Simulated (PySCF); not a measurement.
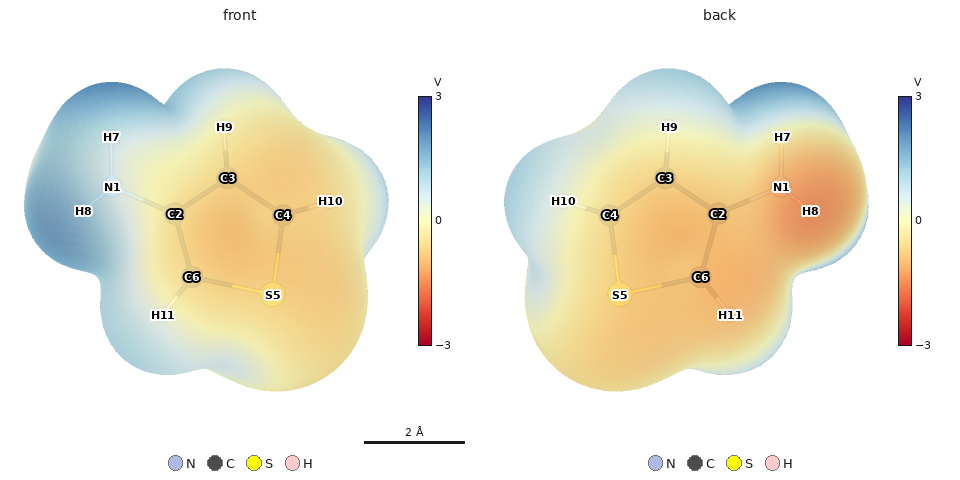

*C4H5NS. The molecular electrostatic potential painted on the density surface at 0.002 e/bohr³, seen from the front and from behind; the colour scale runs from red (negative) to blue (positive).*

Geometry: GFN2-xTB.

Theory: PBE0/pcSseg-1, SCF density, in a chloroform solvent model, non-relativistic (PySCF 2.14.0).

```yaml
atoms:
  - { symbol: N, position_ang: [1.8323, -0.1224, -0.0409] }
  - { symbol: C, position_ang: [0.4646, 0.1046, -0.0162] }
  - { symbol: C, position_ang: [-0.4951, -0.9449, -0.0961] }
  - { symbol: C, position_ang: [-1.7688, -0.4873, -0.1417] }
  - { symbol: S, position_ang: [-1.8460, 1.2280, -0.0924] }
  - { symbol: C, position_ang: [-0.1279, 1.3331, 0.0020] }
  - { symbol: H, position_ang: [2.1160, -1.0108, 0.3430] }
  - { symbol: H, position_ang: [2.3925, 0.6480, 0.2903] }
  - { symbol: H, position_ang: [-0.2275, -1.9865, -0.1200] }
  - { symbol: H, position_ang: [-2.6764, -1.0537, -0.2035] }
  - { symbol: H, position_ang: [0.3417, 2.2947, 0.0496] }
```

**Describe the electrostatic potential map.**

The most negative region (about −1.5 V, or −35 kcal/mol for a unit charge) lies over N1, the most positive (about +2.0 V, or +46 kcal/mol for a unit charge) over H7 and H8. N1 is a likely acceptor of a hydrogen bond.

**What dipole moment does the calculation give?**

Its dipole moment is 2.37 D.

The PBE0/pcSseg-1 NMR shielding run behind this (11 atoms in its input) took 15 s (wall time) on one thread of Arm Neoverse V1, with a peak memory of 0.7 GiB. The host was shared, so the time is rough.
